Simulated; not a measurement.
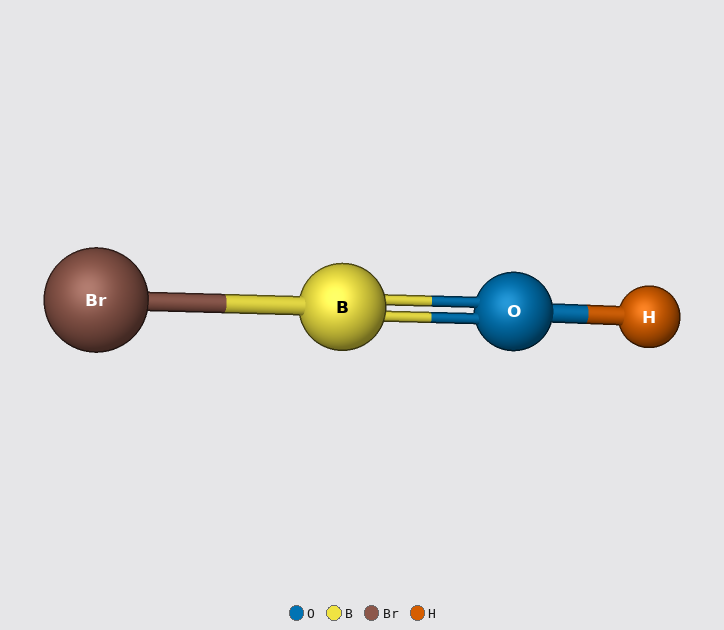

The picture shows the input geometry.

Input:

```yaml
crystal:
  periodic: [false, false, false]
  atoms:
    - {symbol: O, position_ang: [-0.073110, 0.798410, -0.065090]}
    - {symbol: B, position_ang: [0.038480, -0.407780, 0.036700]}
    - {symbol: Br, position_ang: [0.201130, -2.143720, 0.184230]}
    - {symbol: H, position_ang: [-0.166500, 1.753100, -0.155850]}
basis:
  gaussian: {orbitals: def2-SVP}
total_charge: 1
hamiltonian: {xc: lda}
md: {n_steps: 30, timestep: 1.0, temperature: 500, ensemble: nve, seed: 456, initial_velocities: maxwell_boltzmann}
```

Command:

```sh
dft run in.yaml --threads 2 --pin off --events-out ev --progress --plain --max-ram 3481MiB
```

Output (its end):

```
mean field -72649.49872854 eV, -2669.8198346748 hartree, gradient 3.9e-5 eV, S^2 0.000000; 1 other end points of the search recorded, 0 dependent functions left out
the calculation of the forces begins
reference -72649.49875152 eV, -2669.8198355194 hartree; 24, 24 occupied and 41, 41 virtual orbitals, 700 factors
md step    30: t =    30.00 fs  T =   114.3 K  F+E_penalty+E_count = -72649.49872854 eV  E_kin = 0.029541 eV  conserved = -72649.46918794 eV  (26 SCF iters)
Total energy: -72649.49875152 eV, -2669.8198355194 hartree
Atom 0 at    -0.054494     0.864524     0.018927 Å, force    -0.345653    -0.880944    -1.113071 eV/Å
Atom 1 at     0.046321    -0.405512    -0.104403 Å, force    -0.110308     0.976195     0.853821 eV/Å
Atom 2 at     0.200299    -2.155192     0.191290 Å, force     0.004860     0.460192    -0.310812 eV/Å
Atom 3 at    -0.480224     1.588795    -0.535823 Å, force     0.451101    -0.555443     0.570062 eV/Å
Dipole moment:    -0.241754     0.962882    -0.367008 e Å
```

The run converged.

Time and hardware: the run behind this (4 atoms in its input) took 33 s on 2 threads of Intel Xeon at 2.5 GHz. The host was shared, and the program was a development build.
